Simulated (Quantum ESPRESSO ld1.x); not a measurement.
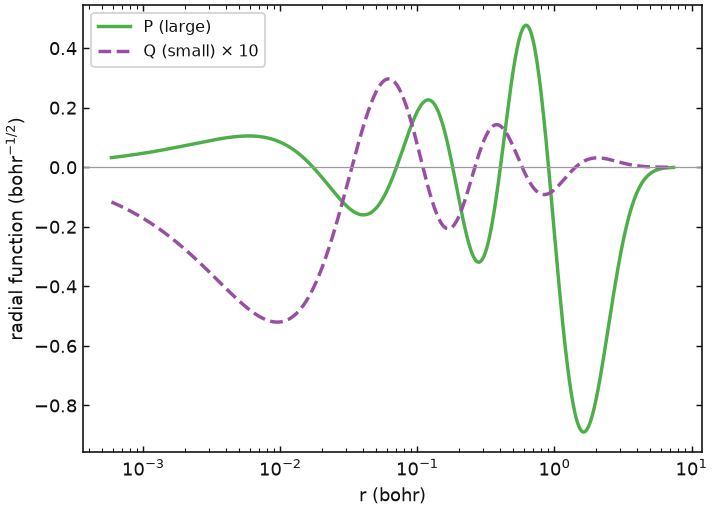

System: the Rn²⁺ ion, configuration [Xe] 4f14 5d10 6s2 6p4 (open shells shared over both j by 2j + 1). Theory: Dirac Kohn-Sham, revPBE, spin-unpolarised, spherical densities, point nucleus (computed with Quantum ESPRESSO ld1.x 7.5).

The plot shows the large and small radial components of the 6s1/2 spinor.

Q: Read the plot.

Answer: The spinor has κ = −1: the large component has l = 0 and 5 radial nodes (r = 0.0173, 0.0703, 0.181, 0.403 and 0.905 bohr), the small one has l = 1. The small component carries 0.018 % of the norm; ⟨r⟩ = 1.81 bohr and the eigenvalue is −40.3 eV.

The calculation behind this took 1.2 s of wall time on one thread (processor not recorded).
